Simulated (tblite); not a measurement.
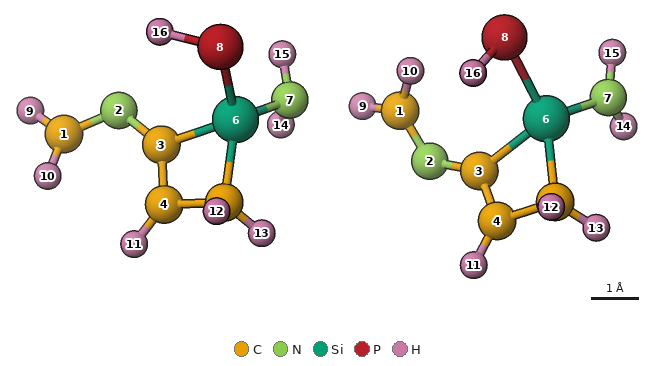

Two geometries of C4H8N2PSi (multiplicity 2), drawn at one scale. One is the start of a relaxation, the other its converged end. Style: ball-and-stick. Shown at a tilt.

Theory: GFN2-xTB geometry optimisation, gas phase (tblite). 

Q: Which of the two is the end point?

A: The right one is the relaxed one. The energy falls by 23.3 kcal/mol in 164 geometry steps. The largest move after the best rigid fit is that of an H atom, 2.39 Å. Largest moves by element: H 2.39 Å, P 1.22 Å, N 1.14 Å, C 0.61 Å, Si 0.45 Å. Some distances before and after: C–N 1.465 → 1.344 Å, C–Si 1.849 → 1.934 Å, C–Si 1.888 → 1.954 Å, C–C 1.548 → 1.497 Å. Bond angles that change, for instance: Si–N–H 108.0° → 120.3°, Si–N–H 107.4° → 118.8°, C–Si–N 110.1° → 120.7°. Among other motions, torsion angles change about C–N by about 125°, P–Si by about 80°.

Time and hardware: the GFN2-xTB geometry optimisation behind this (16 atoms in its input) took 1.5 s of wall time on one thread of Arm Neoverse V1, with a peak memory of 0.18 GiB. The host was shared, so the time is rough.
